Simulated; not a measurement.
# Layer-resolved density of states of five layers of 1T-TiSe₂

The density of states of five layers of 1T-TiSe₂, projected onto the atoms of each layer (PBE-D3(BJ), 18 × 18 k-points in the plane). Symbols along the top name the layers, the dashed line is the Fermi level. The brightest or darkest 1 % of values share one colour.

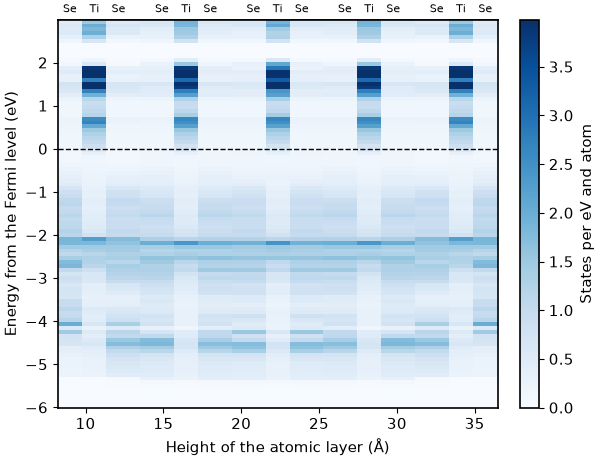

Within 1 eV of the Fermi level five of the Ti layers have the most states, 0.88 per eV and atom, and the Se layers at 12.1, 20.8, 23.9 and 32.6 Å the fewest, 0.22. Only some of the empty bands were computed, so the map stops below the last of them and may lack states near its top.

Cost of the run (SCF, bands and DOS, PBE-D3(BJ), TiSe2, 15 atoms, k-mesh 18×18×1, cutoff 420 eV): 92 s of wall time on 8 threads of Arm Neoverse V2, shared host.
